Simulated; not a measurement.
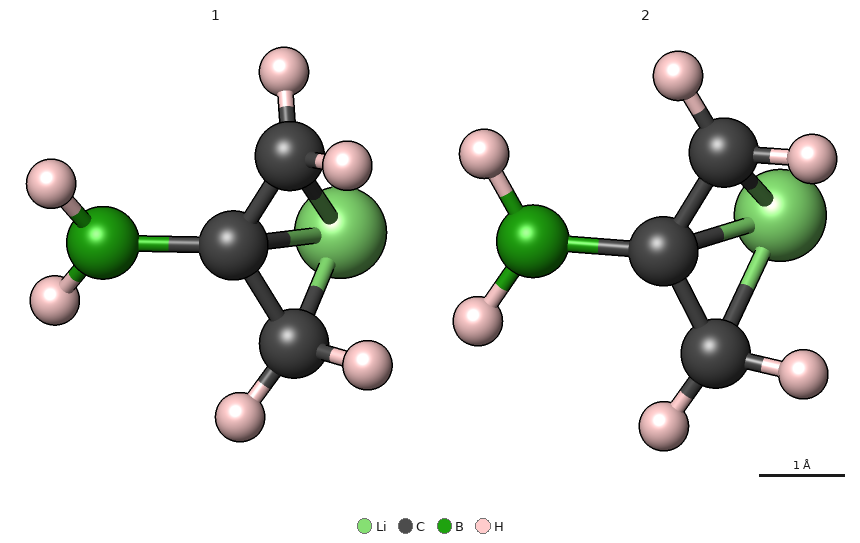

Two geometries of C3H6BLi, drawn at one scale. One is the start of a relaxation, the other its converged end. A ball-and-stick model, seen at a tilt.

These are results of RKS PBE-D4/def2-SVP, not measurements. Settings: no spin polarisation; force threshold 0.015 eV/Å; at most 40 steps.

Which of the two is the end point?

Structure 2 is the relaxed one. The run was meant to prepare an end point of a later path (torsion) calculation, from a guessed geometry; whether the relaxed structure still is that end point isn't judged here. Over 17 accepted moves (20 points after the start) the energy falls by 1.714 eV. The largest force component goes from 2 to 0.0043 eV/Å. The line search rejected the trial steps at points 8, 11, 15 of the run, counted from 0. The forces were under the threshold at step 17 (counted from 0), but the run went on from there. An H atom moves most after the best rigid fit: 0.75 Å. By element the largest moves are H 0.75 Å, Li 0.51 Å, C 0.20 Å, B 0.08 Å. Near-neighbour distances that change, for instance: C–Li 2.610 → 2.060 Å, C–Li 2.239 → 2.022 Å, C–Li 1.937 → 2.062 Å, C–C 1.361 → 1.424 Å. Among the angles between lasting bonds that change: Li–C–H 108.2° → 88.1°, Li–C–C 89.5° → 71.0°, Li–C–C 81.0° → 68.1°. Among other motions, torsion angles change about B–C by about 25°. Cost: 42 s on 2 threads of Arm Neoverse V1 (shared host), peak memory 0.13 GiB.
